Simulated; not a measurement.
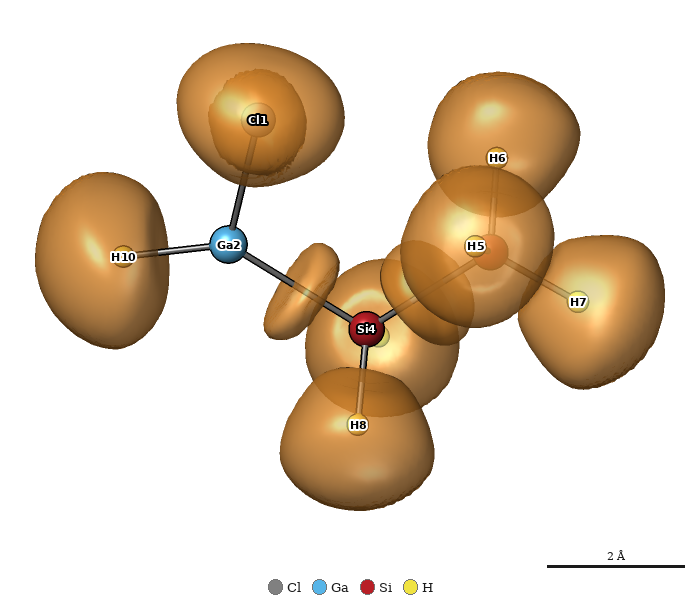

The picture shows: ClGaH$_{6}$Si$_{2}$. Isosurface of the ELF at 0.8 (orange), seen at a tilt. Only the valence region is drawn (cores and ρ < 0.01 e/Å³ removed).

Geometry: BLYP-D3(BJ)/def2-SVP.

These are results of isolated molecule in a Gaussian basis; Kohn-Sham density functional theory, functional PBE0, not measurements.

```xyz
10

Cl    4.0630    0.3329   -0.4447
Ga    4.0208   -1.7428   -1.1959
Si    0.3522   -0.5309   -1.5821
Si    1.7804   -2.3876   -1.8823
H     0.8448    0.6128   -2.4167
H     0.3525   -0.1337   -0.1368
H    -1.0518   -0.8685   -1.9964
H     1.8050   -2.8321   -3.3205
H     1.3275   -3.5611   -1.0548
H     5.4428   -2.4369   -1.1560
```

Q: Identify the bonds, lone pairs and shells in this picture.

A: The surface consists of one region between bonded Ga–Si atoms (shared pairs), one region between bonded Si–Si atoms (shared pairs), six regions around hydrogen nuclei and one region wrapped around Cl (its valence shell).

Values along some short contacts:
Ga–Cl (2.21 Å): the ELF peaks at about 0.85 in the valence shell of Cl, 0.9 Å from its nucleus, and is about 0.60 at the midpoint. Si–Si (2.36 Å): the ELF peaks at about 1 between the atoms (localised, covalent bonding).

Run time: the run behind this (10 atoms in its input) needed 8.7 s of wall time on 2 threads of Intel Xeon 6975P-C (Granite Rapids). Launch command: `dft run input.yaml --threads 2 --pin off --max-ram 4350MiB --events-out events.jsonl --progress --plain --runs-dir runs`. The host was shared, and the program was a development build.
